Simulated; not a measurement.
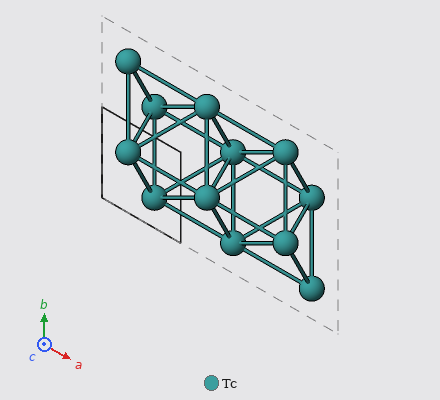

Tc (P6_3/mmc, No. 194): the input geometry of a calculation.

```cif
data_structure
_symmetry_space_group_name_H-M 'P 1'
_symmetry_Int_Tables_number 1
_cell_length_a 2.7527
_cell_length_b 2.7527
_cell_length_c 4.4009
_cell_angle_alpha 90.000
_cell_angle_beta 90.000
_cell_angle_gamma 120.000
_cell_volume 28.88
loop_
_atom_site_label
_atom_site_type_symbol
_atom_site_fract_x
_atom_site_fract_y
_atom_site_fract_z
_atom_site_occupancy
Tc1 Tc 0.33333 0.66667 0.75000 1
Tc2 Tc 0.66667 0.33333 0.25000 1
```

Question: What will an integrated-DPC-like image along [001] show? Simulated as the projected potential of neutral atoms (B = 0.8 Å²) blurred by a 0.78 Å probe, the thin-sample limit of integrated differential phase contrast. The display is stretched by a gamma of 0.8; percentages refer to the linear signal. Shot noise and the speckle of an amorphous layer were added.

Answer: The columns repeat on a hexagonal net with a repeat of 2.75 Å (plane group p6mm). All columns are alike (Tc). The shortest distance between visible columns is 1.59 Å in projection. Along the beam the structure repeats every 4.40 Å (by the cell; the image doesn't show it).

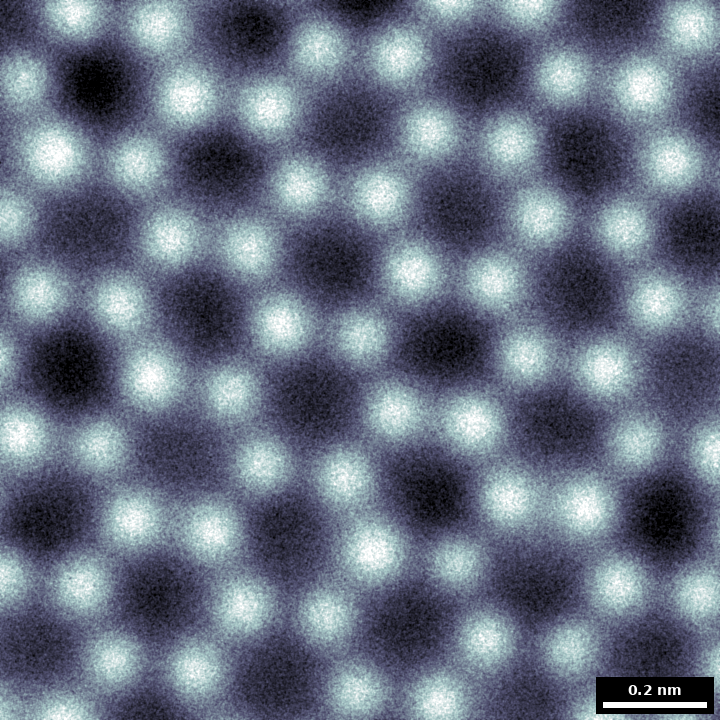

The simulated image.

Timing: a run of the calculation behind this (2 atoms in its input, 2 SCF iterations) took 56 s of wall time on 4 threads (processor not recorded). The program was a development build.
